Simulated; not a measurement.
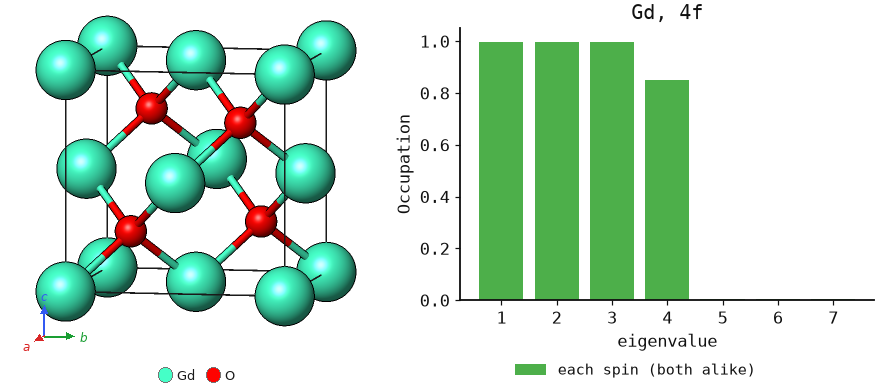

Eigenvalues of the local occupation matrix of the f shell (Löwdin-orthogonalised atomic projectors). The structure is drawn too.

The material is GdO, space group F-43m (No. 216), 2 atoms in the cell, zincblende type.

Computed with an electronic-structure code: DFT PBE+U, scalar-relativistic, plane waves, PAW, Ueff = 6 eV on Gd f, no spin polarisation, 10×10×10 k mesh, 420 eV cutoff, Gaussian smearing of 0.05 eV.

### How many states of the shell are filled, counting eigenvalues over 0.6?

Counting eigenvalues over 0.6 as filled, Gd has 8 filled f states (f⁸); the eigenvalues sum to 7.7.

The open f shell carries no moment in this run, so this isn't likely the ground state. Spin-orbit coupling is left out, which matters for Gd.

Cost: the PBE+U single point behind this (2 atoms in its input) took 19 s of wall time on 4 threads of Intel Xeon at 2.5 GHz (Skylake/Cascade Lake), with a peak memory of 0.42 GiB. The host was shared, so the time is rough. The program was a development build.
